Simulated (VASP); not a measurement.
# Electron bands of Pb(110)

Pb(110) as a slab 11 Å thick; a = 4.950 Å and b = 3.500 Å in the plane. The bands below were calculated in VASP with the r²SCAN functional (a plane-wave cutoff of 300 eV and 8 × 12 × 1 k-points). Dots are the computed points. Zero is the Fermi level.

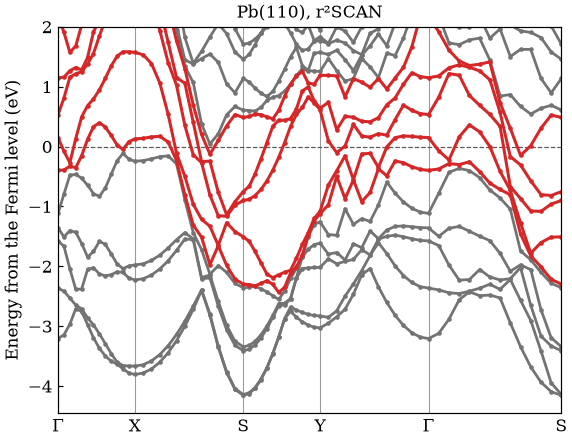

There is no gap: five bands pass through the Fermi level on the path. The lowest of them runs from −2.44 eV between S and Y (about 46 % of the way from S) to 0.40 eV between X and Γ (about 46 % of the way from X). Another, higher up, runs from −2.19 eV between S and Y (about 38 % of the way from S) to 1.58 eV between X and Γ (about 15 % of the way from X). Spin–orbit coupling is left out.

Cost of the run (VASP, SCF, bands and DOS, r2SCAN, Pb, 7 atoms, k-mesh 8×12×1, cutoff 300 eV): 10 min of wall time on 2 MPI ranks of AMD EPYC 7R43 (Zen 3), shared host.
